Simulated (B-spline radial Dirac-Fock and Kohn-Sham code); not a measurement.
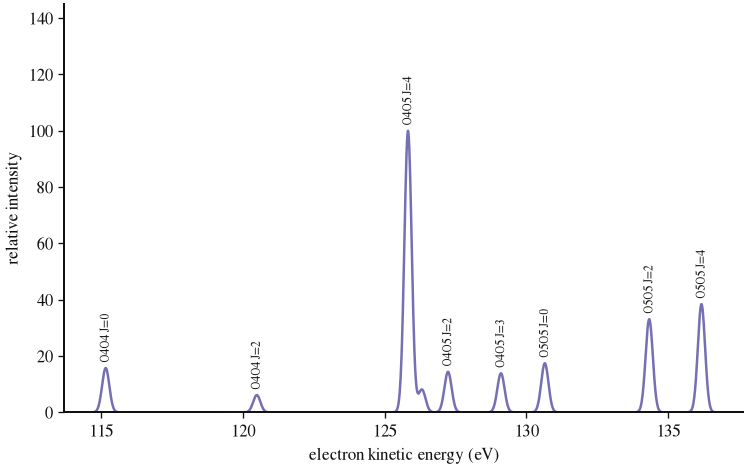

The Auger multiplet of an N7 hole with both final holes in O45, lines labelled by the leading pair of holes and J, broadened by 0.30 eV full width. Kinetic energies count from the vacuum level; very weak lines are left out. Lines are named by their largest jj component, which in light atoms can differ from the customary names. Species: Pa²⁺ in the configuration [Rn] 5f2 6d1. Computed with a B-spline radial atomic code: Dirac–Fock ΔSCF energies in intermediate coupling of the two holes, Coulomb rates, valence shells as spectators.

**How wide is the N7 level from this decay?**

0.0276 eV from this multiplet.

**Which line is strongest?**

N7-O4O5 J=4 at 125.8 eV, 40 % of the multiplet.
